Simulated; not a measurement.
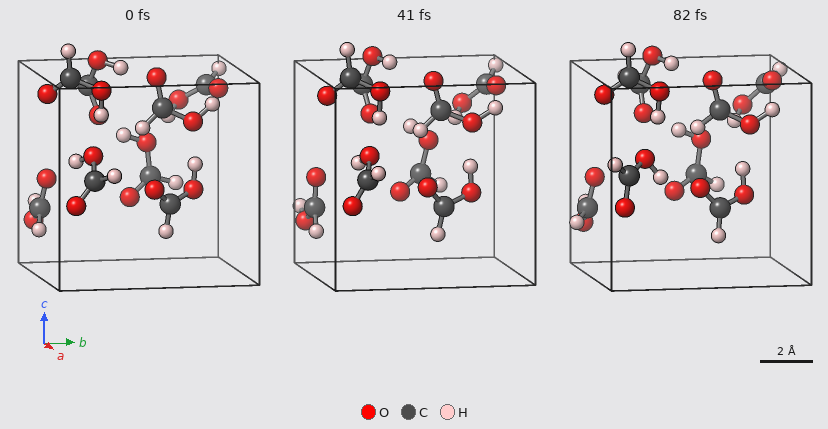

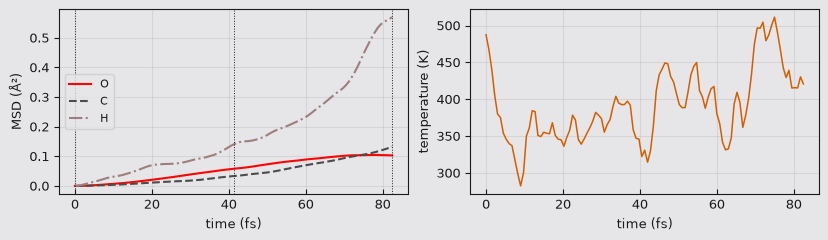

A Born-Oppenheimer molecular dynamics run of a periodic cell with 8 HCOOH at 1.213 g/cm³, 82 fs long. Frames and the history of the run. The picture is a ball-and-stick view of the simulation cell, seen slightly off an axis. Atoms that leave the cell re-enter on the other side.

The calculation used an electronic-structure code, DFT LDA, scalar-relativistic, plane waves, PAW. Set-up: plane-wave cutoff 420 eV; k-point mesh 1 × 1 × 1; Fermi-Dirac smearing 0.05 eV; Langevin thermostat (NVT); set temperature 500 K; time step 0.75 fs; friction 0.02 per fs.

What do the frames and curves show?

In the second half of the run the atoms are, in the root-mean-square, this far from where they began (common drift taken out): H 0.54 Å, O 0.30 Å, C 0.27 Å. The heavy atoms stay within a fraction of a molecule's size of their starting places; so short a run doesn't tell a liquid from a solid. Over the second half the temperature averages 416 K (spread ±48 K). The potential energy in the second half lies on average 49.9 meV per atom above the first frame.

Limits of the set-up: the periodic images lie only 8.0 Å apart, so the values are limited by the cell's size.

Cost: 13 min on 1 thread of Intel(R) Xeon(R) Processor @ 2.50GHz (Skylake/Cascade Lake) (shared host), peak memory 0.48 GiB.
